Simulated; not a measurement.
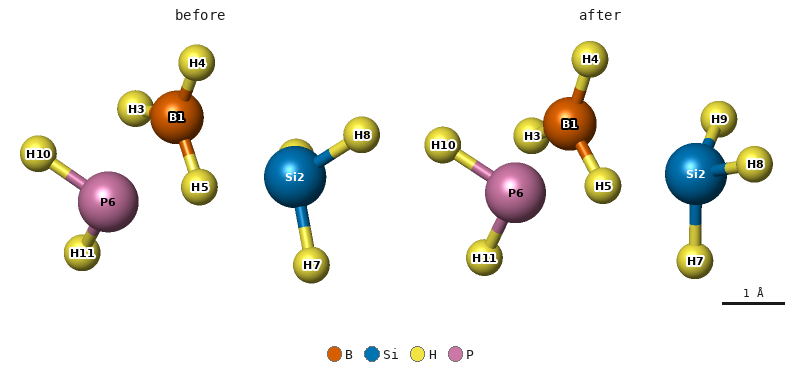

The structure of BSiPH8 before (left) and after (right) a constrained relaxation, at one scale.

The picture is a ball-and-stick view, seen at a tilt.

The reaction that was planned forms B1–P6, Si2–H5 and breaks B1–Si2, H5–P6 (atoms numbered from 1 in input order).

Method: RKS PBE0-D4/def2-SVP.

Input
```yaml
crystal:
  periodic: [false, false, false]
  atoms:
    - {symbol: B, position_ang: [-0.817700, -0.262500, 0.149800]}
    - {symbol: Si, position_ang: [0.337600, 1.287200, -1.055100]}
    - {symbol: H, position_ang: [-1.059200, -1.149500, -0.576400]}
    - {symbol: H, position_ang: [-1.650800, 0.330400, 0.720600]}
    - {symbol: H, position_ang: [0.362400, 0.046300, 0.351700]}
    - {symbol: P, position_ang: [0.473200, -1.127600, 1.749600]}
    - {symbol: H, position_ang: [1.800100, 1.407200, -1.033900]}
    - {symbol: H, position_ang: [-0.211700, 2.589400, -0.684900]}
    - {symbol: H, position_ang: [-0.025400, 0.953400, -2.431000]}
    - {symbol: H, position_ang: [-0.435000, -2.165900, 1.942000]}
    - {symbol: H, position_ang: [1.226600, -1.908300, 0.867700]}
basis:
  gaussian: {orbitals: def2-SVP}
hamiltonian: {xc: pbe0, dispersion: d4}
relax: {f_tol: 0.08, max_steps: 120, escape_saddle: false, constraints: [{distance: [0, 5]}, {distance: [1, 4]}, {distance: [0, 1]}, {distance: [4, 5]}]}
```

> What changed between the two?

H9 moves most after the best rigid fit: 0.78 Å. Largest moves by element: H 0.78 Å, B 0.26 Å, P 0.25 Å, Si 0.05 Å. Some distances before and after: B1–H5 1.236 → 1.282 Å, B1–H4 1.171 → 1.207 Å, P6–H10 1.393 → 1.428 Å, B1–H3 1.172 → 1.203 Å. Among the angles between lasting bonds that change: H3–B1–H4 122.6° → 128.4°, H4–B1–H5 118.2° → 113.3°, H7–Si2–H9 106.2° → 110.1°. The optimiser took 10 steps.

Run time: the PBE0-D4/def2-SVP run behind this (11 atoms in its input) took 13 s (wall time) on 4 threads (processor not recorded). The program was a development build.
